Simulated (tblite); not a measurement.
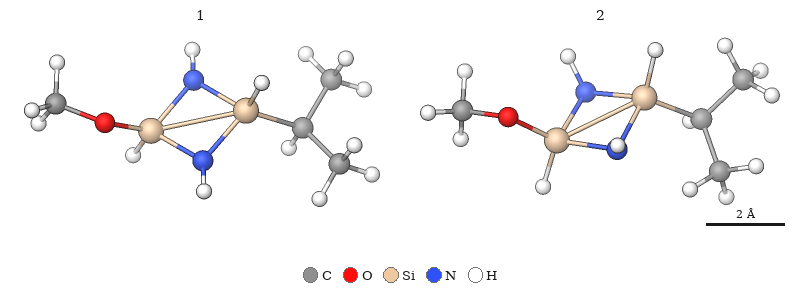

Two geometries of C4H14N2OSi2, drawn at one scale. One is the start of a relaxation, the other its converged end. A ball-and-stick model, seen at a tilt.

Method: GFN2-xTB geometry optimisation, gas phase (tblite). 

Which one is relaxed?

Structure 1 is the relaxed one. An H atom moves most after the best rigid fit: 1.62 Å. By element the largest moves are H 1.62 Å, C 0.72 Å, N 0.62 Å, Si 0.45 Å, O 0.30 Å. Among the contacts that change: O–Si 1.702 → 1.612 Å, N–Si 1.785 → 1.734 Å, H–N 1.048 → 1.002 Å, Si–Si 2.530 → 2.568 Å. Bond angles that change, for instance: Si–N–H 110.6° → 131.5°, Si–N–H 111.9° → 130.7°, C–O–Si 111.4° → 126.9°. Groups turn about C–Si by about 55°, C–C by about 45°, C–C by about 45°. After 255 geometry steps the energy has fallen by 1.223 eV.

The GFN2-xTB geometry optimisation behind this (23 atoms in its input) took 4.8 s of wall time on one thread of Arm Neoverse N1, with a peak memory of 0.18 GiB. The host was shared, so the time is rough.
